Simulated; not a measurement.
# Simulated STM of W(100)-c(2x2)-Au, hollow site, part 2 of 3

Wanted: filled- and empty-state images of W(100)-c(2x2)-Au, hollow site.

Plane-wave DFT, PBE, built-in PAW (the session's first sound run).

So far. Step 2 (Relaxation): The work function of the upper face is 4.68 eV.

## 3. Images and spectra

This step: plane-wave DFT, PBE, built-in PAW; Tersoff-Hamann images.

In the Tersoff-Hamann model the current follows the density of the states between the Fermi level and the bias, at the tip's place. That density is a faint tail, so the mesh is dense, empty bands are added and converged tightly, and narrow windows give the spectrum.

input.yaml reads:

```yaml
crystal:
  lattice:
    - [4.4689148571, 0.0, 0.0]
    - [0.0, 4.4689148571, 0.0]
    - [0.0, 0.0, 25.3798096999]
  atoms:
    - { symbol: W, position: [0.0, 0.0, 0.3349118886] }
    - { symbol: W, position: [0.5, 0.5, 0.3349118886] }
    - { symbol: W, position: [0.0, 0.5, 0.3971660985] }
    - { symbol: W, position: [0.5, 0.0, 0.3971660985] }
    - { symbol: W, position: [0.0, 0.0, 0.4597105247] }
    - { symbol: W, position: [0.5, 0.5, 0.4597105247] }
    - { symbol: W, position: [0.0, 0.5, 0.5242442148] }
    - { symbol: W, position: [0.5, 0.0, 0.5222428596] }
    - { symbol: W, position: [0.0, 0.0, 0.5823030398] }
    - { symbol: W, position: [0.5, 0.5, 0.5823030398] }
    - { symbol: Au, position: [0.5, 0.0, 0.6524923894] }
kpoints:
  mp_grid: { grid: [14, 14, 1] }
hamiltonian:
  xc: pbe
scf:
  occupations: { method: fermi_dirac, width: 0.05 }
  convergence: { dr2_threshold: 1.0e-09 }
  n_extra_bands: 23
efield:
  axis: 3
  dipole_correction: true
  ramp_position: 0.97
  ramp_width: 0.06
output:
  band_densities:
    - { e_range: [-0.05, 0] }
    - { e_range: [-0.4, 0] }
    - { e_range: [-1.2, 0] }
    - { e_range: [0, 0.05] }
    - { e_range: [0, 0.4] }
    - { e_range: [0, 1.2] }
    - { e_range: [-2.0, -1.8] }
    - { e_range: [-1.8, -1.6] }
    - { e_range: [-1.6, -1.4] }
    - { e_range: [-1.4, -1.2] }
    - { e_range: [-1.2, -1.0] }
    - { e_range: [-1.0, -0.8] }
    - { e_range: [-0.8, -0.6] }
    - { e_range: [-0.6, -0.4] }
    - { e_range: [-0.4, -0.2] }
    - { e_range: [-0.2, 0.0] }
    - { e_range: [0.0, 0.2] }
    - { e_range: [0.2, 0.4] }
    - { e_range: [0.4, 0.6] }
    - { e_range: [0.6, 0.8] }
    - { e_range: [0.8, 1.0] }
    - { e_range: [1.0, 1.2] }
    - { e_range: [1.2, 1.4] }
    - { e_range: [1.4, 1.6] }
    - { e_range: [1.6, 1.8] }
    - { e_range: [1.8, 2.0] }
  band_residual_tolerance: 0.0001
  dos: { projected: true, e_range: [-5, 4] }
  write_potential: true
  write_density: true
  volumetric_format: npy
```

On the command line:

```bash
$ dft run input.yaml --threads 4 --pin off --max-ram 6144MiB --backend cpu --events-out ev --progress --plain --runs-dir out
```

Numbers of over 12 decimals in the logs are rounded to 6 here.

What it wrote:

```text
[...]
Crystal: 11 atoms, lattice volume = 506.865 Å³
Basis set: ecut = 420 eV, 9965 PW (Γ)
Bands: 103, of which v1, the nominal top of the filled ones, is band 80 counted from 1 (79 counted from 0)
Symmetry: 8 space group operations
[...]
k-points: 36 of 196
[...]
SCF iter   1: F=—  HF=-116988.227470 eV  |F-HF|=—  |Δ(HF+E_count)|=         —  Δρ=8.35e-3  dr2=5.48e0  ethr=1.77e-3  p=-0.024 e·Å  D=-8.55e-3 V/Å  ΔV_dip=0.22 eV  dr2_dipole=2.28e0  V_vac-E_F(+/−)=4.62/4.40 eV  ⟨swp⟩=8.9  Hψ=17124  notcnv=0  defer=131
[...]
SCF iter  12: F=-116988.127221 eV  HF=-116988.127221 eV  |F-HF|=7.28e-11  |Δ(HF+E_count)|=   1.32e-9  Δρ=1.09e-7  dr2=1.54e-10  ethr=1.00e-12  p=-0.050 e·Å  D=-1.77e-2 V/Å  ΔV_dip=0.45 eV  dr2_dipole=2.86e-11  V_vac-E_F(+/−)=4.68/4.23 eV  ⟨swp⟩=17.6  Hψ=14822  notcnv=0
SCF 1 converged in 12 iterations: F = -116988.127221 eV  dr2 = 1.54e-10
[...]
NSCF: frozen V_eff on 7 k-points
efield: sawtooth ramp at fractional position 0.9700 (kept from the solve that this one continues, or follows in the run), width 0.0600; the density the first Hamiltonian is built on has a dipole p = -0.050 e·Å; the dipole correction subtracts the counter field D = -1.77e-2 V/Å, which shifts the + side's vacuum level by +0.45 eV against the − side's; the planar-averaged density in the ramp window peaks in size at 3.2e-6 e/Å³
WARN: The output density's exchange-correlation potential varies sharply where the density is thin. Do not read a vacuum level from v_tot or v_xc, or from such a field of the output density. On a cell that repeats whose density bears no net charge and no dipole along the vacuum's axis use v_es (v_loc + v_h of the components); under efield.dipole_correction with no amplitude use v_es + v_field, which holds any externa [...]
SCF converged after 12 iterations
Free energy (F): -116988.127221 eV
[...]
Internal energy: -116988.022084 eV  (E = F + TS)
E sigma→0 (E₀):  -116988.074653 eV
Entropy (-TS):   -0.105136 eV (-9.558 meV/atom)
Fermi energy:    4.914800 eV
Dipole field:    D = -0.017699 V/Å  (p = -0.049576 e·Å, saw-weighted, corrected)
Work function:   Φ+ = 4.6839 eV   Φ− = 4.2347 eV
[...]
--- Band table (eV; the first three rows and the last of 36) ---
  k-point 0: bands = [... 76 lower, 4.6163, 4.7493, 4.9895, 4.9895, 5.1061, 6.4915, 6.5029, 6.5029, ... 19 higher]
  k-point 1: bands = [... 76 lower, 4.5086, 4.7189, 4.8287, 5.1305, 5.4273, 6.1645, 6.3186, 6.3724, ... 19 higher]
  k-point 2: bands = [... 76 lower, 4.4948, 4.6847, 4.8401, 5.4303, 5.7150, 5.8208, 5.8731, 6.0637, ... 19 higher]
  k-point 35: bands = [... 76 lower, 4.7463, 4.7668, 4.9458, 4.9458, 5.1313, 5.7558, 5.7558, 5.8172, ... 19 higher]
--- Band densities, each state counted as filled ---
  window                                       electrons  max residual (eV)  cut levels
  e_range: [-0.05, 0]                           0.795918             5.0e-6           0
  e_range: [-0.4, 0]                            4.612245             5.0e-6           0
  e_range: [-1.2, 0]                           12.010204             5.0e-6           0
  e_range: [0, 0.05]                            0.551020             9.9e-6           0
  e_range: [0, 0.4]                             4.061224             4.4e-5           0
  e_range: [0, 1.2]                            12.765306             4.4e-5           0
  e_range: [-2, -1.8]                           2.367347             2.9e-6           0
  e_range: [-1.8, -1.6]                         1.857143             2.9e-6           0
  e_range: [-1.6, -1.4]                         2.520408             2.8e-6           0
  e_range: [-1.4, -1.2]                         1.693878             2.7e-6           0
  e_range: [-1.2, -1]                           1.571429             2.7e-6           0
  e_range: [-1, -0.8]                           1.418367             2.9e-6           0
  e_range: [-0.8, -0.6]                         1.928571             2.9e-6           0
  e_range: [-0.6, -0.4]                         2.479592             2.9e-6           0
  e_range: [-0.4, -0.2]                         2.336735             2.8e-6           0
  e_range: [-0.2, 0]                            2.275510             5.0e-6           0
  e_range: [0, 0.2]                             2.500000             3.0e-5           0
  e_range: [0.2, 0.4]                           1.561224             4.4e-5           0
  e_range: [0.4, 0.6]                           1.632653             4.3e-5           0
  e_range: [0.6, 0.8]                           2.489796             4.3e-5           0
  e_range: [0.8, 1]                             2.693878             3.4e-5           0
  e_range: [1, 1.2]                             1.887755             3.2e-5           0
  e_range: [1.2, 1.4]                           2.132653             4.9e-5           0
  e_range: [1.4, 1.6]                           2.397959             3.5e-5           0
  e_range: [1.6, 1.8]                           2.602041             2.7e-5           0
  e_range: [1.8, 2]                             2.908163             4.3e-5           0
```

Elapsed: 61 s, on 4 threads of Intel Xeon Platinum 8488C (Sapphire Rapids), shared host; peak memory 2.6 GiB.

The column dr2 measures how far the density is from self-consistency, as an energy; F and HF (Harris–Foulkes) agree once it is small.

This step gave:

| Property | Result |
| --- | --- |
| energy at zero smearing | -116988.0747 eV |
| work function, upper face | 4.684 eV |
| work function, lower face | 4.235 eV |
| dipole along the normal | -0.04958 e·Å |
| decay constant at -0.05 V | 1.197 Å⁻¹ |
| decay constant at -0.4 V | 1.223 Å⁻¹ |
| decay constant at -1.2 V | 1.257 Å⁻¹ |
| decay constant at +0.05 V | 1.242 Å⁻¹ |
| decay constant at +0.4 V | 1.193 Å⁻¹ |
| decay constant at +1.2 V | 1.161 Å⁻¹ |
| step between the vacuum levels | 0.4492 eV |

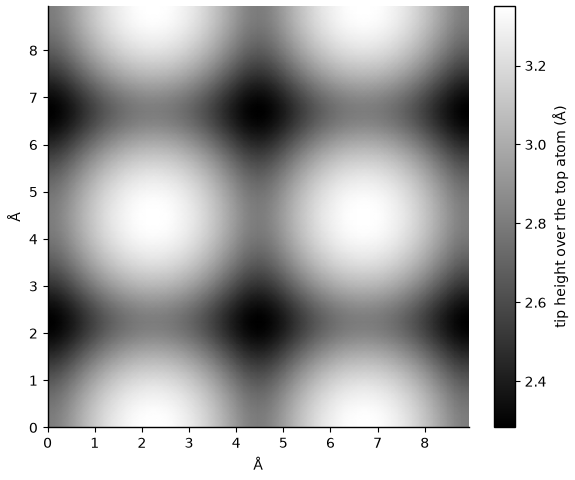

Tip height over the top atom over a1 and a2. Constant current at the density 5.724e-06 e/Å^3, sample bias +0.05 V. The cell is repeated, with its origin at the lower left corner.

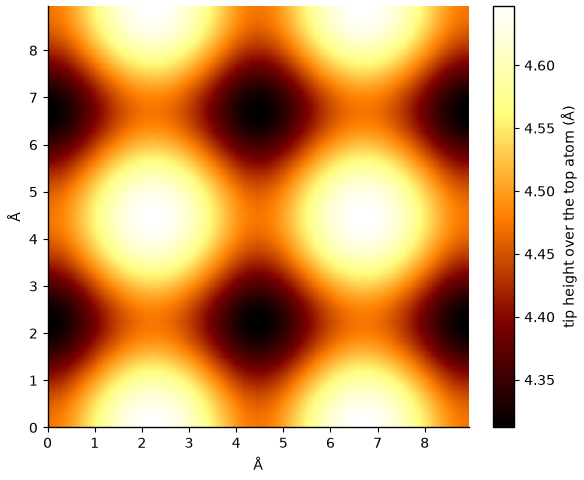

Tip height over the top atom over a1 and a2. Constant current at the density 4.518e-07 e/Å^3, sample bias -0.05 V. The cell is repeated, with its origin at the lower left corner.

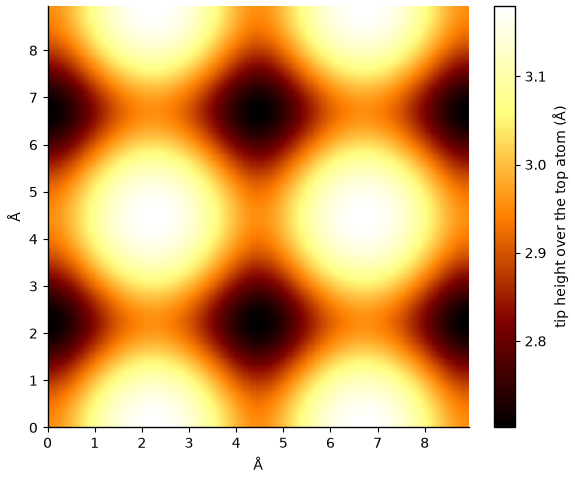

Tip height over the top atom over a1 and a2. Constant current at the density 6.129e-05 e/Å^3, sample bias -0.4 V. The cell is repeated, with its origin at the lower left corner.

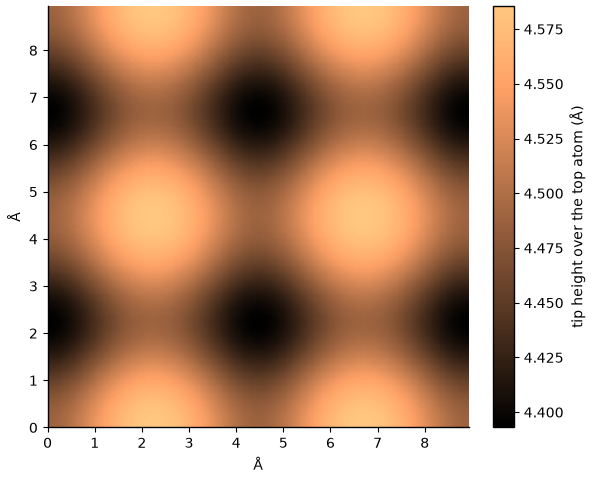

Tip height over the top atom over a1 and a2. Constant current at the density 1.583e-06 e/Å^3, sample bias -0.4 V. The cell is repeated, with its origin at the lower left corner.

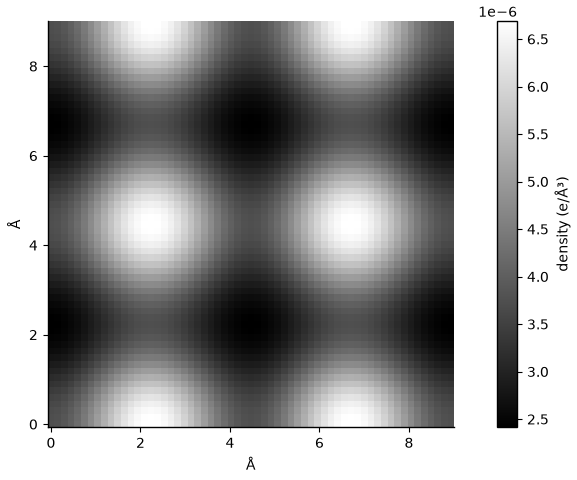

Density over a1 and a2. Constant height 4.5 Å over the top atom, sample bias -1.2 V. The cell is repeated, with its origin at the lower left corner.

The local density of states 4 A over the top atom by energy, zero at the Fermi level; values in e/(Å³ eV):

```
energy (eV)  mean over the cell  over Au (atom 11)  over W (atom 9)
      -1.90              2.0e-6             4.7e-6           1.5e-6
      -1.70              2.2e-6             4.9e-6           1.7e-6
      -1.50              1.4e-5             2.5e-5           1.2e-5
      -1.30              1.2e-5             2.1e-5           1.0e-5
      -1.10              5.9e-6             1.1e-5           5.1e-6
      -0.90              1.7e-5             3.7e-5           1.4e-5
      -0.70              1.5e-5             3.8e-5           1.1e-5
      -0.50              7.4e-6             9.9e-6           7.1e-6
      -0.30              7.1e-6             6.9e-6           7.3e-6
      -0.10              2.0e-5             2.9e-5           1.9e-5
      -0.03              3.0e-5             4.8e-5           2.8e-5
       0.03              9.6e-6             2.0e-5           7.6e-6
       0.10              9.1e-6             1.3e-5           8.9e-6
       0.30              1.7e-5             2.2e-5           1.6e-5
       0.50              1.8e-5             2.9e-5           1.7e-5
       0.70              3.7e-5             6.3e-5           3.5e-5
       0.90              2.0e-5             2.6e-5           2.4e-5
       1.10              1.5e-5             2.4e-5           1.4e-5
       1.30              1.4e-5             2.5e-5           1.2e-5
       1.50              1.3e-5             3.1e-5           8.4e-6
       1.70              1.1e-5             2.2e-5           9.3e-6
       1.90              1.4e-5             2.7e-5           1.3e-5
```

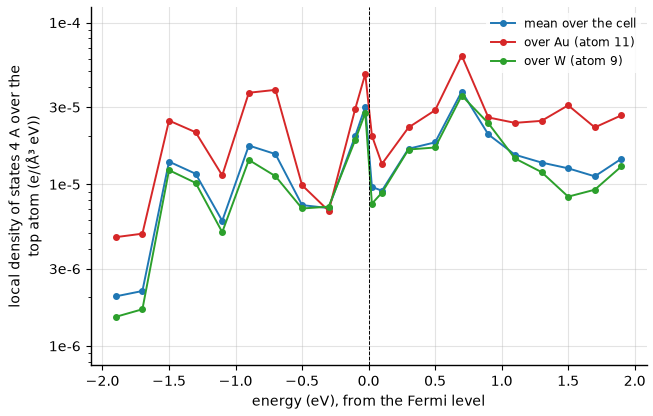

Local density of states 4 A over the top atom, plotted against energy.

States from -0.05 to 0 eV. Planar mean of the window's density against height over the top atom:

```
height over the top atom (Å)  planar mean of the window's density (e/Å³)
                        1.50                                      4.5e-4
                        1.75                                      2.7e-4
                        2.00                                      1.5e-4
                        2.25                                      8.8e-5
                        2.50                                      5.0e-5
                        2.75                                      2.9e-5
                        3.00                                      1.6e-5
                        3.25                                      9.0e-6
                        3.50                                      5.0e-6
                        3.75                                      2.7e-6
                        4.00                                      1.5e-6
                        4.25                                      8.3e-7
                        4.50                                      4.5e-7
                        4.75                                      2.5e-7
                        5.00                                      1.3e-7
                        5.25                                      7.3e-8
                        5.50                                      4.0e-8
                        5.75                                      2.2e-8
                        6.00                                      1.2e-8
                        6.25                                      6.4e-9
                        6.50                                      3.5e-9
                        6.75                                      1.9e-9
                        7.00                                      1.0e-9
```

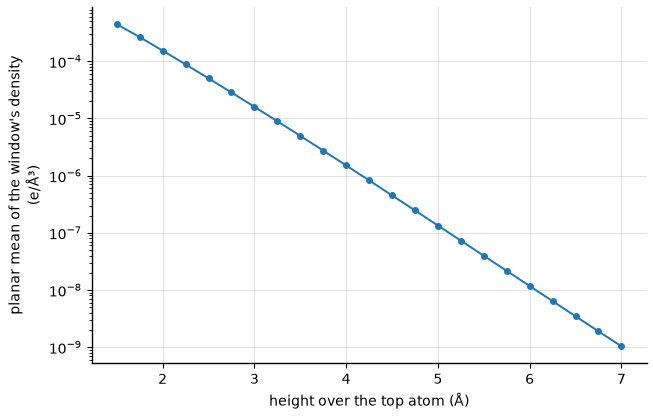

Planar mean of the window's density, plotted against height over the top atom.

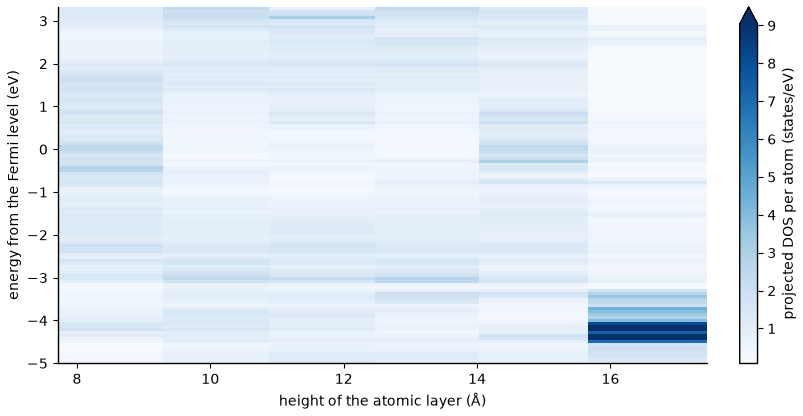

Projected DOS per atom over height of the atomic layer and energy from the Fermi level. Layers: W2 W2 W2 W2 W2 Au from below.

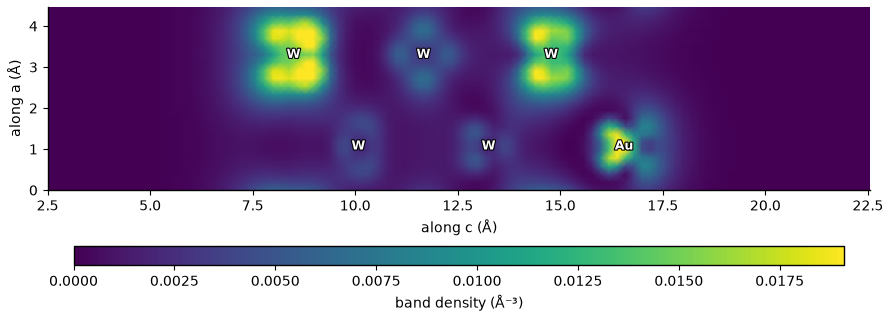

Band density in the ca plane at fractional y = 0.000, with atoms of W and Au within 0.2 Å of it. The map starts off the cell's origin, so that atoms lie inside it. The far vacuum is left out of the map.

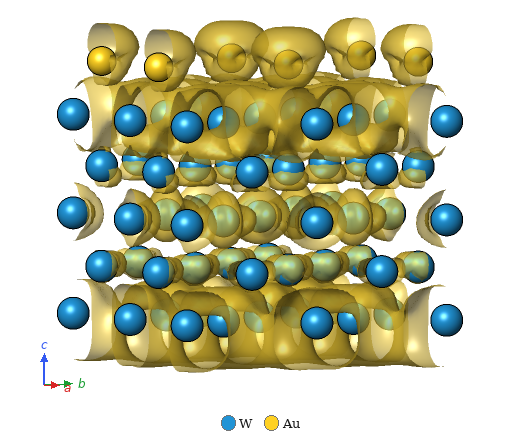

Surface of band density = 0.003 Å⁻³, which holds about 70 % of the integral of its size. 2×2×1 cells are drawn.

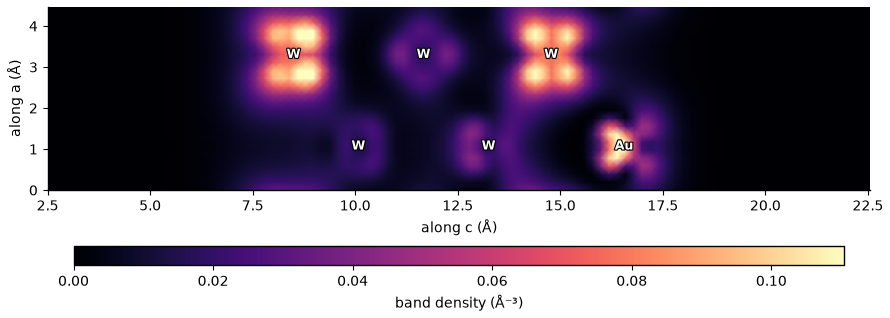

Band density in the ca plane at fractional y = 0.000, with atoms of W and Au within 0.2 Å of it. The map starts off the cell's origin, so that atoms lie inside it. The far vacuum is left out of the map.

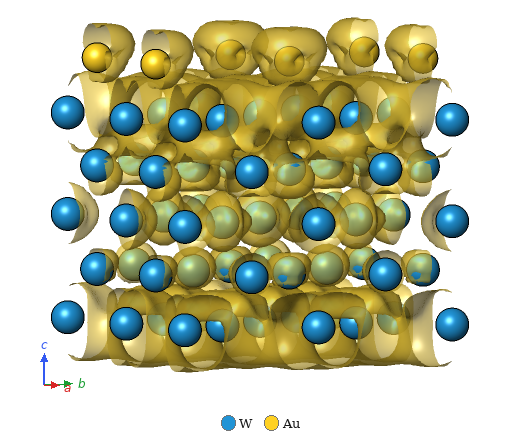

Surface of band density = 0.018 Å⁻³, which holds about 70 % of the integral of its size. 2×2×1 cells are drawn.

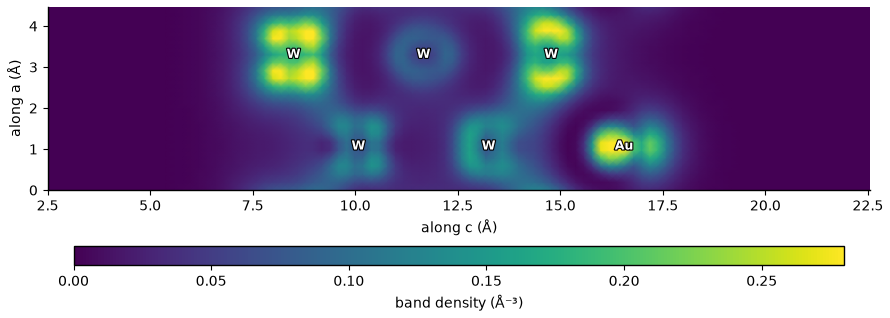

Band density in the ca plane at fractional y = 0.000, with atoms of W and Au within 0.2 Å of it. The map starts off the cell's origin, so that atoms lie inside it. The far vacuum is left out of the map.

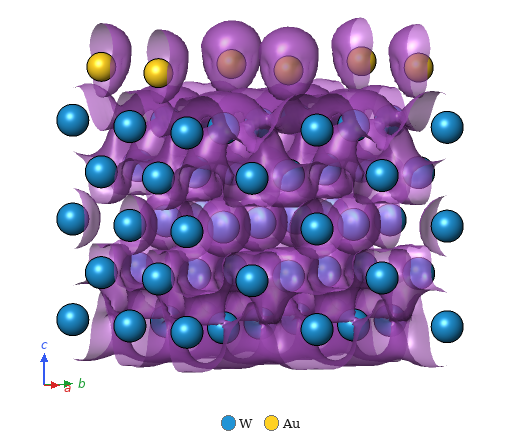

Surface of band density = 0.047 Å⁻³, which holds about 70 % of the integral of its size. 2×2×1 cells are drawn.

By hand: a state at energy E under a flat barrier decays with κ = 0.512 √(barrier in eV) Å⁻¹. For the window at +0.05 V the mean barrier is 4.68 − (+0.03) = 4.66 eV, so κ = 1.11 Å⁻¹ for states at the zone centre; the fit gives 1.24 Å⁻¹. It is larger, as for states with momentum along the surface, which decay faster.

Over the biases and setpoints the corrugation runs from 0.19 to 1.1 Å.

(Continued in part 3 of 3.)

[Logs are printed without paths, hosts, clocks, repeated set-up lines and the standing remarks that a program may print on its own settings, such as how far it seeks lower states.]

[Hosts, paths, dates, database ids (printed as entryN), source tags and the programs' standing remarks are cut or masked in the printed files.]
